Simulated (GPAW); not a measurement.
# Eigenchannels: Cu chain with one B atom in line

The transmission of a Cu chain with one B atom in line is taken apart here into eigenchannels, independent ways through the junction (PBE in GPAW, DZP basis). They are numbered by size at each energy, so that one number can stand for different waves at different energies. Both spins are treated alike.

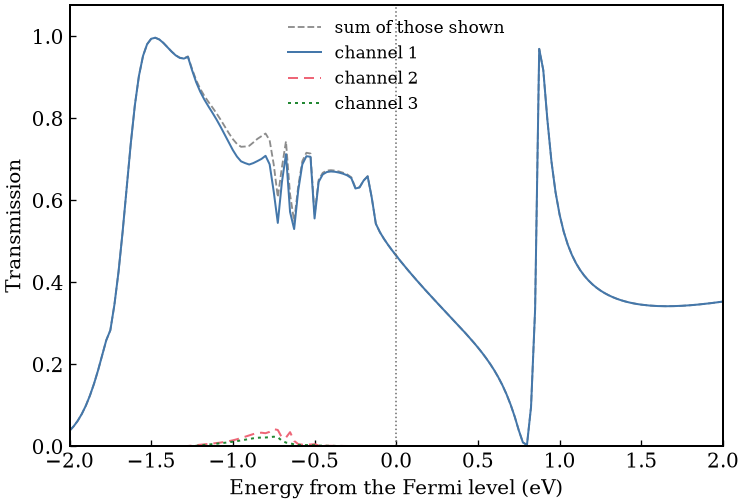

At the Fermi level channel 1, channel 2 and channel 3 pass 0.47, 0.00 and 0.00 of an electron wave for each spin; at low temperature practically all the current takes one of them. The leads are straight, evenly spaced chains, which a free chain of such atoms needn't be. Between the leads the chain isn't straight: an atom stands 0.7 Å off the axis.

Unless a measurement is named, the values are calculated.

The run (GPAW, transmission, PBE, LCAO, Cu12B, 13 atoms, k-mesh 1×1×3, basis dzp, transverse mesh 1×1) took 58 s on 1 thread of Intel Xeon 6975P-C (Granite Rapids), shared host.
